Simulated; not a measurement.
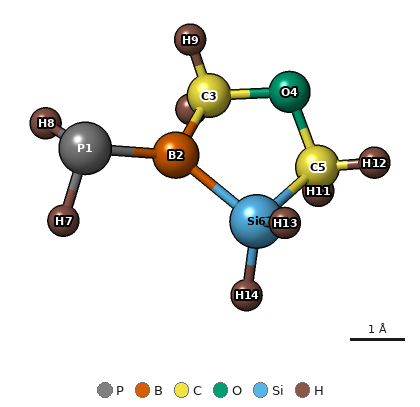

The input geometry (ball-and-stick view, seen at a tilt; atoms are numbered from 1 in the order of the input).

Run report: C2H8BOPSi, nudged elastic band

- system: C2H8BOPSi
- method: RKS B3LYP-D4/STO-3G

It belongs to a series of runs on one base structure; here: band between the two ends. Figures and captions count atoms from 1; the log counts them from 0 in places.

**Output**
```
Engine: dft, x86_64-unknown-linux-gnu
Functional definition: B3LYP
  parameter a0 = 0.2
  parameter ax = 0.72
  parameter ac = 0.81
  exchange = (1 - a0 - ax)*slater_x + ax*b88_x + a0*exact_x
  correlation = (1 - ac)*vwn_rpa_c + ac*lyp_c
657 factors; integrals over basis functions are off by at most 2.5e-5 eV
mean field evaluation 1: about -21834.3997 eV, gradient 1.8e1 eV
mean field evaluation 2: about -21834.3420 eV, gradient 1.9e1 eV
mean field evaluation 4: about -21835.5120 eV, gradient 7.2e-1 eV
mean field evaluation 8: about -21835.4526 eV, gradient 1.5e-2 eV
mean field -21835.45261873 eV, -802.4380831371 hartree, gradient 2.0e-5 eV, S^2 0.000000; 0 other end points of the search recorded, 0 dependent functions left out
the calculation of the forces begins
reference -21835.45283291 eV, -802.4380910078 hartree; 31, 31 occupied and 15, 15 virtual orbitals, 657 factors
657 factors; integrals over basis functions are off by at most 2.2e-5 eV
mean field evaluation 16: about -21834.3957 eV, gradient 1.8e1 eV
mean field -21835.44652417 eV, -802.4378591661 hartree, gradient 2.4e-5 eV, S^2 0.000000; 0 other end points of the search recorded, 0 dependent functions left out
[... from here on the field's lines of each further geometry are left out, up to the last ...]
NEB iter   1: max|band force component| = 2.999e0 eV/Å  barrier→ = 0.8870 eV  barrier← = 0.8805 eV  Δτ_max = 0.1714 Å  (258 SCF iters)
NEB iter   2: max|band force component| = 1.212e0 eV/Å  barrier→ = 0.5811 eV  barrier← = 0.5746 eV  Δτ_max = 0.0678 Å  (240 SCF iters)
NEB iter   3: max|band force component| = 4.115e-1 eV/Å  barrier→ = 0.5355 eV  barrier← = 0.5290 eV  CI = image 5  Δτ_max = 0.0372 Å  (247 SCF iters)
NEB iter   4: max|band force component| = 2.311e-1 eV/Å  barrier→ = 0.5387 eV  barrier← = 0.5322 eV  CI = image 5  Δτ_max = 0.0110 Å  (245 SCF iters)
the calculation of the forces begins
reference -21835.44342599 eV, -802.4377453102 hartree; 31, 31 occupied and 15, 15 virtual orbitals, 657 factors
657 factors; integrals over basis functions are off by at most 1.5e-5 eV
mean field evaluation 544: about -21834.9127 eV, gradient 3.9e-2 eV
mean field -21834.91271845 eV, -802.4182421677 hartree, gradient 1.5e-5 eV, S^2 0.000000; 1 other end points of the search recorded, 0 dependent functions left out
the calculation of the forces begins
reference -21834.91293321 eV, -802.4182500599 hartree; 31, 31 occupied and 15, 15 virtual orbitals, 657 factors
NEB iter   5: max|band force component| = 2.297e-2 eV/Å  barrier→ = 0.5384 eV  barrier← = 0.5319 eV  CI = image 5  Δτ_max = 0.0000 Å  (420 SCF iters)
```

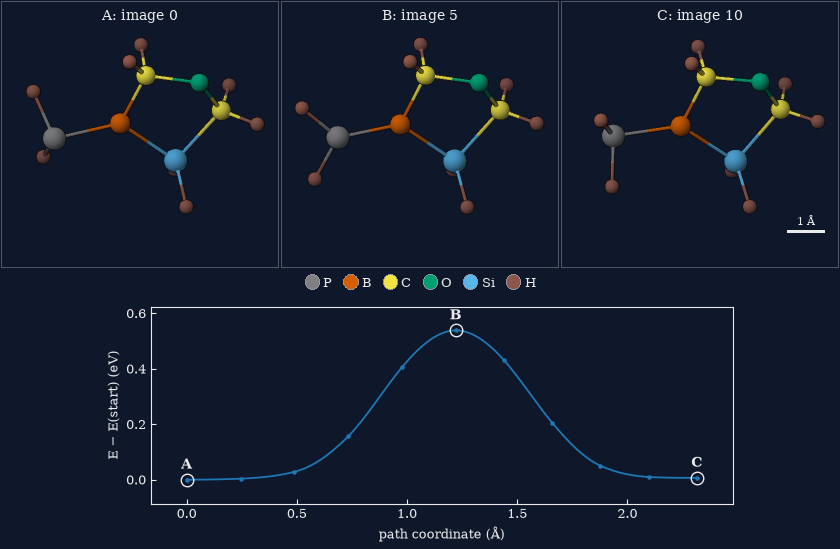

Images of the last band (counted from 0; ball-and-stick, seen at a tilt) above the energy along the path; the line is a cubic interpolation that uses the forces. The highest image is number 5, 0.538 eV above the start and 0.532 eV above the end (the climbing image); the end lies 0.006 eV above the start. The path is 2.31 Å long. The band converged in 5 iterations.

```
Total energy: -21835.51556200 eV, -802.4403962593 hartree
Atom 0 at    -0.573866    -2.462489     0.217332 Å, force     0.007985    -0.012373    -0.007719 eV/Å
Atom 1 at    -0.163375    -0.789114     0.038027 Å, force     0.003528     0.007998     0.004026 eV/Å
Atom 2 at     1.250652    -0.257839    -0.505766 Å, force     0.001603    -0.002231    -0.004634 eV/Å
Atom 3 at     1.138655     1.123284    -1.063075 Å, force    -0.005597    -0.000840     0.003569 eV/Å
Atom 4 at     0.301934     1.921859    -0.127786 Å, force     0.001273     0.002212    -0.007069 eV/Å
Atom 5 at    -1.165676     0.836322     0.417185 Å, force    -0.001399    -0.004826    -0.000914 eV/Å
Atom 6 at    -1.779527    -2.950640     0.693599 Å, force    -0.004597     0.011140     0.000110 eV/Å
Atom 7 at     0.232682    -3.546038    -0.095733 Å, force    -0.002931    -0.003545     0.000879 eV/Å
Atom 8 at     1.696370    -0.861236    -1.323379 Å, force     0.002451     0.001819     0.004909 eV/Å
Atom 9 at     1.998743    -0.266808     0.327392 Å, force    -0.003625     0.002421     0.002511 eV/Å
Atom 10 at     0.904269     2.243685     0.752061 Å, force    -0.000649    -0.000730     0.000164 eV/Å
Atom 11 at     0.026716     2.838341    -0.683058 Å, force     0.000176    -0.000717     0.000710 eV/Å
Atom 12 at    -2.329259     1.070367    -0.411391 Å, force    -0.002183    -0.000586     0.003613 eV/Å
Atom 13 at    -1.551419     1.071006     1.793393 Å, force     0.003965     0.000258    -0.000155 eV/Å
Dipole moment:    -0.262190    -0.615423     0.278246 e Å
this run last wrote the band of iteration 5 to [file]
```

**The last band as extended XYZ (Å, eV, eV/Å)**
```
14
Properties=species:S:1:pos:R:3:forces:R:3 image=0 energy=-21836.05376
P    -0.7842   -2.5877   -0.2238    0.0047   0.0116  -0.0010
B    -0.2411   -0.8260   -0.0948   -0.0025  -0.0137  -0.0095
C     1.1865   -0.3012   -0.5733    0.0043   0.0050   0.0113
O     1.1707    1.1254   -1.0133   -0.0034  -0.0021   0.0018
C     0.3274    1.8885   -0.0532   -0.0002   0.0079  -0.0059
Si   -1.1946    0.8227    0.3628    0.0039   0.0013   0.0090
H    -1.4737   -2.7106    0.9929    0.0006  -0.0012   0.0014
H     0.3890   -3.2336    0.1996   -0.0018  -0.0041   0.0035
H     1.6386   -0.8661   -1.4146   -0.0037   0.0028   0.0024
H     1.8938   -0.4258    0.2896   -0.0031   0.0011  -0.0093
H     0.9099    2.1288    0.8652   -0.0054  -0.0047  -0.0028
H     0.1020    2.8491   -0.5534    0.0063  -0.0029   0.0032
H    -2.3156    1.1443   -0.4943    0.0008  -0.0011  -0.0006
H    -1.6217    0.9628    1.7393   -0.0005   0.0001  -0.0036
14
Properties=species:S:1:pos:R:3:forces:R:3 image=1 energy=-21836.05006
P    -0.7970   -2.5714   -0.2691    0.0058  -0.0070   0.0081
B    -0.2239   -0.8285   -0.0642   -0.0022  -0.0080  -0.0064
C     1.2068   -0.2995   -0.5321   -0.0170  -0.0050  -0.0089
O     1.1643    1.1101   -1.0242    0.0054   0.0041   0.0024
C     0.3176    1.8958   -0.0853    0.0008   0.0040   0.0064
Si   -1.1774    0.8200    0.3978   -0.0011  -0.0013  -0.0205
H    -1.5205   -2.7391    0.9223    0.0141   0.0106   0.0026
H     0.3492   -3.2713    0.1423   -0.0003   0.0166   0.0091
H     1.6830   -0.8813   -1.3476   -0.0004   0.0009  -0.0034
H     1.9031   -0.3771    0.3444   -0.0073  -0.0085   0.0012
H     0.9080    2.1881    0.8123   -0.0009  -0.0059   0.0050
H     0.0651    2.8287   -0.6234    0.0041   0.0010   0.0047
H    -2.3291    1.1117   -0.4285   -0.0026   0.0112   0.0014
H    -1.5625    0.9845    1.7841    0.0016  -0.0128  -0.0017
14
Properties=species:S:1:pos:R:3:forces:R:3 image=2 energy=-21836.02531
P    -0.7919   -2.5446   -0.2746   -0.0435  -0.0496  -0.0857
B    -0.1879   -0.8294    0.0060   -0.0195  -0.0165  -0.0567
C     1.2315   -0.2875   -0.4976   -0.0255  -0.0389   0.0054
O     1.1434    1.1023   -1.0406    0.0059  -0.0035   0.0021
C     0.3082    1.9055   -0.1066   -0.0053  -0.0039   0.0142
Si   -1.1604    0.8209    0.4327    0.0016  -0.0124  -0.0107
H    -1.5892   -2.7988    0.8523    0.0918   0.0918   0.0294
H     0.2973   -3.3535    0.0890    0.0151   0.1212   0.0527
H     1.6988   -0.8837   -1.3077    0.0089  -0.0093   0.0050
H     1.9549   -0.3142    0.3588   -0.0395  -0.0299   0.0175
H     0.9128    2.2306    0.7699    0.0014  -0.0092   0.0068
H     0.0328    2.8199   -0.6654    0.0030  -0.0134   0.0047
H    -2.3195    1.0645   -0.3992   -0.0038   0.0073   0.0094
H    -1.5441    1.0390    1.8119    0.0094  -0.0339   0.0061
14
Properties=species:S:1:pos:R:3:forces:R:3 image=3 energy=-21835.89724
P    -0.7378   -2.5093   -0.1648   -0.2826  -0.1402  -0.6252
B    -0.1581   -0.8151    0.0645   -0.0008  -0.0660  -0.0013
C     1.2451   -0.2687   -0.4923   -0.0258  -0.0475   0.0288
O     1.1361    1.1131   -1.0516   -0.0119  -0.0255   0.0150
C     0.3050    1.9174   -0.1161   -0.0055  -0.0090   0.0165
Si   -1.1584    0.8304    0.4331    0.0124  -0.0247   0.0267
H    -1.6712   -2.8862    0.8077    0.2619   0.1813   0.1860
H     0.2675   -3.4641    0.0342    0.0488   0.2372   0.2480
H     1.6906   -0.8713   -1.3108   -0.0047  -0.0223   0.0323
H     1.9963   -0.2782    0.3390   -0.0200  -0.0228   0.0304
H     0.9111    2.2410    0.7601    0.0093   0.0011   0.0031
H     0.0292    2.8328   -0.6734   -0.0056  -0.0213   0.0043
H    -2.3169    1.0584   -0.4060    0.0218  -0.0357   0.0130
H    -1.5518    1.0705    1.8052    0.0028  -0.0045   0.0222
14
Properties=species:S:1:pos:R:3:forces:R:3 image=4 energy=-21835.64821
P    -0.6568   -2.4759    0.0158   -0.3150  -0.0409  -0.7958
B    -0.1543   -0.7963    0.0642    0.0368  -0.0404   0.1151
C     1.2500   -0.2601   -0.4988   -0.0009  -0.0139   0.0256
O     1.1382    1.1206   -1.0582   -0.0101  -0.0130   0.0117
C     0.3037    1.9212   -0.1228    0.0015  -0.0025   0.0024
Si   -1.1624    0.8352    0.4240    0.0084  -0.0143   0.0206
H    -1.7393   -2.9339    0.7563    0.1743   0.0719   0.2723
H     0.2533   -3.5260   -0.0320    0.0901   0.0800   0.2801
H     1.6929   -0.8642   -1.3177   -0.0114  -0.0122   0.0286
H     2.0019   -0.2689    0.3311    0.0111   0.0033   0.0132
H     0.9071    2.2425    0.7563    0.0050   0.0038   0.0010
H     0.0288    2.8378   -0.6781   -0.0032  -0.0083   0.0019
H    -2.3241    1.0660   -0.4094    0.0146  -0.0273   0.0086
H    -1.5521    1.0727    1.7980   -0.0011   0.0137   0.0146
14
Properties=species:S:1:pos:R:3:forces:R:3 image=5 energy=-21835.51535
P    -0.5739   -2.4625    0.2173    0.0080  -0.0124  -0.0077
B    -0.1634   -0.7891    0.0380    0.0035   0.0080   0.0040
C     1.2507   -0.2578   -0.5058    0.0016  -0.0022  -0.0046
O     1.1387    1.1233   -1.0631   -0.0056  -0.0008   0.0036
C     0.3019    1.9219   -0.1278    0.0013   0.0022  -0.0071
Si   -1.1657    0.8363    0.4172   -0.0014  -0.0048  -0.0009
H    -1.7795   -2.9506    0.6936   -0.0046   0.0111   0.0001
H     0.2327   -3.5460   -0.0957   -0.0029  -0.0035   0.0009
H     1.6964   -0.8612   -1.3234    0.0025   0.0018   0.0049
H     1.9987   -0.2668    0.3274   -0.0036   0.0024   0.0025
H     0.9043    2.2437    0.7521   -0.0006  -0.0007   0.0002
H     0.0267    2.8383   -0.6831    0.0002  -0.0007   0.0007
H    -2.3293    1.0704   -0.4114   -0.0022  -0.0006   0.0036
H    -1.5514    1.0710    1.7934    0.0040   0.0003  -0.0002
14
Properties=species:S:1:pos:R:3:forces:R:3 image=6 energy=-21835.62259
P    -0.5038   -2.4711    0.4005    0.2877  -0.0477   0.7438
B    -0.1730   -0.7967    0.0154   -0.0359  -0.0081  -0.1031
C     1.2454   -0.2596   -0.5122   -0.0068  -0.0107  -0.0320
O     1.1371    1.1226   -1.0671   -0.0078  -0.0005  -0.0027
C     0.2999    1.9210   -0.1320    0.0007  -0.0010  -0.0086
Si   -1.1671    0.8342    0.4112   -0.0153  -0.0047  -0.0198
H    -1.7909   -2.9379    0.6286   -0.0745   0.0562  -0.2900
H     0.2077   -3.5293   -0.1505   -0.1094   0.0543  -0.2525
H     1.6985   -0.8613   -1.3269    0.0084   0.0019  -0.0139
H     1.9890   -0.2693    0.3262   -0.0440  -0.0176  -0.0027
H     0.9020    2.2439    0.7477   -0.0038  -0.0074  -0.0025
H     0.0242    2.8371   -0.6875   -0.0008  -0.0018  -0.0004
H    -2.3321    1.0708   -0.4140   -0.0086   0.0123  -0.0044
H    -1.5499    1.0663    1.7892    0.0102  -0.0253  -0.0112
14
Properties=species:S:1:pos:R:3:forces:R:3 image=7 energy=-21835.84817
P    -0.4428   -2.4980    0.5729    0.2704  -0.1405   0.7729
B    -0.1768   -0.8135    0.0120   -0.0047  -0.0617  -0.0247
C     1.2362   -0.2640   -0.5192   -0.0489  -0.0317  -0.0459
O     1.1348    1.1200   -1.0705   -0.0063  -0.0179  -0.0055
C     0.2978    1.9184   -0.1356   -0.0081  -0.0115  -0.0100
Si   -1.1688    0.8296    0.4041   -0.0180  -0.0177  -0.0256
H    -1.7806   -2.9018    0.5555    0.0391   0.1737  -0.3495
H     0.1768   -3.4825   -0.2031   -0.1500   0.2180  -0.2550
H     1.6973   -0.8644   -1.3304   -0.0017  -0.0104  -0.0170
H     1.9744   -0.2767    0.3252   -0.0625  -0.0384  -0.0010
H     0.8996    2.2418    0.7443   -0.0055  -0.0154  -0.0051
H     0.0218    2.8348   -0.6908   -0.0039  -0.0093  -0.0002
H    -2.3340    1.0695   -0.4194   -0.0086   0.0029  -0.0165
H    -1.5489    1.0576    1.7838    0.0088  -0.0400  -0.0169
14
Properties=species:S:1:pos:R:3:forces:R:3 image=8 energy=-21836.00324
P    -0.3970   -2.5298    0.7044    0.0789  -0.0717   0.2330
B    -0.1665   -0.8286    0.0506    0.0299  -0.0213   0.0607
C     1.2245   -0.2756   -0.5220   -0.0368  -0.0349  -0.0140
O     1.1282    1.1081   -1.0737   -0.0054  -0.0333  -0.0052
C     0.2936    1.9093   -0.1392   -0.0146  -0.0170  -0.0068
Si   -1.1722    0.8207    0.4020   -0.0095  -0.0155   0.0029
H    -1.7497   -2.8289    0.4812    0.0638   0.1413  -0.1429
H     0.1547   -3.3921   -0.2562   -0.0509   0.1739  -0.0972
H     1.6803   -0.8809   -1.3328   -0.0225  -0.0235  -0.0010
H     1.9656   -0.2926    0.3205   -0.0136  -0.0267  -0.0005
H     0.8966    2.2327    0.7398   -0.0035  -0.0156  -0.0065
H     0.0179    2.8256   -0.6947   -0.0060  -0.0154  -0.0029
H    -2.3327    1.0529   -0.4306   -0.0014  -0.0306  -0.0143
H    -1.5563    1.0500    1.7795   -0.0083  -0.0098  -0.0054
14
Properties=species:S:1:pos:R:3:forces:R:3 image=9 energy=-21836.04396
P    -0.3816   -2.5537    0.7416    0.0025  -0.0092   0.0031
B    -0.1434   -0.8270    0.1268    0.0045  -0.0074   0.0081
C     1.2243   -0.2907   -0.4991   -0.0075  -0.0085   0.0090
O     1.1156    1.0818   -1.0749   -0.0035  -0.0116   0.0017
C     0.2857    1.8977   -0.1482   -0.0069  -0.0002  -0.0021
Si   -1.1708    0.8150    0.4268    0.0061  -0.0002   0.0134
H    -1.7315   -2.7532    0.4124    0.0116   0.0241  -0.0162
H     0.1500   -3.2922   -0.3281   -0.0042   0.0307  -0.0128
H     1.6460   -0.9179   -1.3119   -0.0060  -0.0077   0.0048
H     1.9925   -0.3006    0.3188    0.0084  -0.0009   0.0003
H     0.8948    2.2365    0.7205    0.0007   0.0015  -0.0052
H     0.0039    2.8028   -0.7181   -0.0035  -0.0043  -0.0043
H    -2.3244    0.9906   -0.4294    0.0021  -0.0175  -0.0008
H    -1.5741    1.0816    1.7915   -0.0042   0.0111   0.0008
14
Properties=species:S:1:pos:R:3:forces:R:3 image=10 energy=-21836.04727
P    -0.4469   -2.5949    0.6080   -0.0011   0.0087  -0.0055
B    -0.1462   -0.8339    0.1293   -0.0063  -0.0004   0.0000
C     1.2387   -0.2989   -0.4546    0.0073  -0.0075   0.0066
O     1.1442    1.0777   -1.0222    0.0004   0.0026  -0.0040
C     0.3064    1.8941   -0.1028   -0.0048  -0.0028   0.0034
Si   -1.1509    0.8130    0.4738    0.0068  -0.0029  -0.0039
H    -1.7932   -2.7103    0.2268    0.0037  -0.0007   0.0013
H     0.0840   -3.2439   -0.5187   -0.0014   0.0001   0.0022
H     1.6798   -0.9194   -1.2620   -0.0013  -0.0016  -0.0001
H     1.9856   -0.3179    0.3833    0.0019   0.0016  -0.0040
H     0.9117    2.2406    0.7653    0.0002   0.0006   0.0009
H     0.0232    2.7947   -0.6793   -0.0016   0.0000   0.0004
H    -2.3146    1.0044   -0.3650   -0.0008   0.0018  -0.0002
H    -1.5348    1.0654    1.8468   -0.0031   0.0004   0.0027
```

This output came from the following input.

**Input file**
```yaml
crystal:
  periodic: [false, false, false]
  atoms:
    - { symbol: P, position_ang: [-0.784236, -2.587731, -0.223769] }
    - { symbol: B, position_ang: [-0.241089, -0.825966, -0.09477] }
    - { symbol: C, position_ang: [1.186497, -0.301244, -0.57331] }
    - { symbol: O, position_ang: [1.17066, 1.125449, -1.013307] }
    - { symbol: C, position_ang: [0.327443, 1.888467, -0.05317] }
    - { symbol: Si, position_ang: [-1.194588, 0.822719, 0.362756] }
    - { symbol: H, position_ang: [-1.473747, -2.710637, 0.992919] }
    - { symbol: H, position_ang: [0.38904, -3.233614, 0.199631] }
    - { symbol: H, position_ang: [1.638558, -0.866089, -1.414595] }
    - { symbol: H, position_ang: [1.893773, -0.42575, 0.289582] }
    - { symbol: H, position_ang: [0.909893, 2.128839, 0.865183] }
    - { symbol: H, position_ang: [0.102021, 2.849087, -0.553411] }
    - { symbol: H, position_ang: [-2.31564, 1.144325, -0.494255] }
    - { symbol: H, position_ang: [-1.621685, 0.962845, 1.739315] }
basis:
  gaussian: { orbitals: STO-3G }
hamiltonian:
  xc: b3lyp
  dispersion: d4
neb:
  order_check: false
  images: 9
  f_tol: 0.05
  max_iterations: 44
  initial_path: idpp
  final_atoms:
    - { symbol: P, position_ang: [-0.42624933, -2.5857187, 0.65984942] }
    - { symbol: B, position_ang: [-0.1400466, -0.83219694, 0.14593214] }
    - { symbol: C, position_ang: [1.23716268, -0.29991179, -0.45820813] }
    - { symbol: O, position_ang: [1.12984483, 1.06518674, -1.0508416] }
    - { symbol: C, position_ang: [0.29379048, 1.89364642, -0.14069909] }
    - { symbol: Si, position_ang: [-1.15248008, 0.81465734, 0.46703909] }
    - { symbol: H, position_ang: [-1.77452176, -2.71645892, 0.29106439] }
    - { symbol: H, position_ang: [0.10039929, -3.2525064, -0.45835339] }
    - { symbol: H, position_ang: [1.67608166, -0.93276452, -1.25708771] }
    - { symbol: H, position_ang: [1.99025771, -0.29856471, 0.37427848] }
    - { symbol: H, position_ang: [0.90327576, 2.26013778, 0.71621335] }
    - { symbol: H, position_ang: [0.00072553, 2.78148823, -0.73180555] }
    - { symbol: H, position_ang: [-2.32350564, 0.98315936, -0.36646443] }
    - { symbol: H, position_ang: [-1.52783454, 1.0905461, 1.83788204] }
```

Launched with:
```bash
dft run input.yaml --threads 1 --pin off --max-ram 2048MiB --backend cpu --events-out ev --progress --plain --runs-dir out
```

**Key numbers**

| quantity | value |
| --- | --- |
| outcome | converged |
| highest image above the start | 0.538 eV |
| highest image above the end | 0.532 eV |
| hardware | 1 thread of Intel Xeon (Granite Rapids), 10 GiB of memory available, shared host |
| wall time | 1.8 min |
| peak memory | 0.15 GiB |

**Remarks**

Whether the highest image is a saddle point, and of what order, was not checked.
